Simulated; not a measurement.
# Work function of S/Pt(110)

A slab of S/Pt(110) between vacuum on both sides (PBE, 4 × 6 k-points in the plane). The curve is the electrostatic potential energy of an electron, averaged over planes parallel to the surface; zero is the Fermi level.

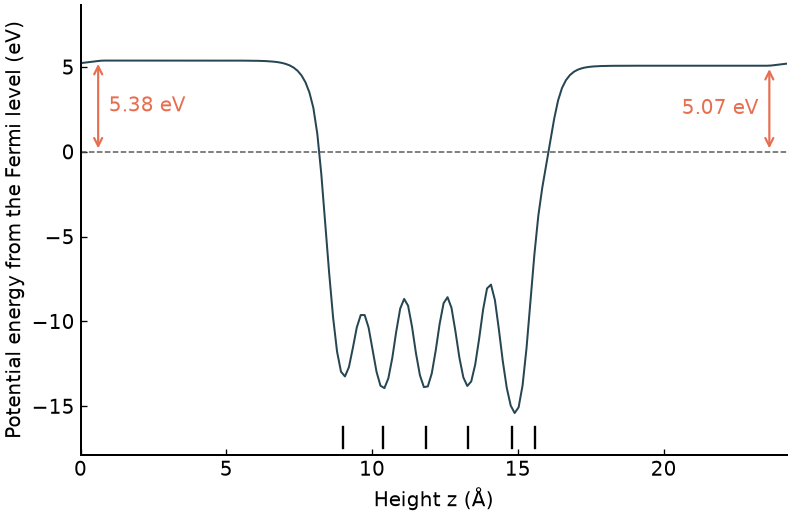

Away from the slab the potential is flat, and its height above the Fermi level is the work function: 5.07 eV on the upper face and 5.38 eV on the lower one. The difference of 0.31 eV is the step that the slab's dipole makes between its two sides. The kink at the cell's edge is the counter-step of the dipole correction. The ticks at the foot mark the six atomic layers, the adsorbate among them, 6.6 Å from the first to the last. There is one S atom to 21.7 Å² of surface. S sits on the upper face alone, in hollows; whether it would rather sit elsewhere isn't told here. The lower face is bare. Near the atoms the curve depends on how their cores are smoothed; only its flat parts count here. With so few layers the work function can still change by about a tenth of an eV as the slab grows.

Values given without a source come from calculations.

The run (relaxation of atoms and DOS, PBE, Pt10S, 22 atoms, k-mesh 4×6×1, cutoff 420 eV) took 8 min on 4 threads of Arm Neoverse V1, shared host.
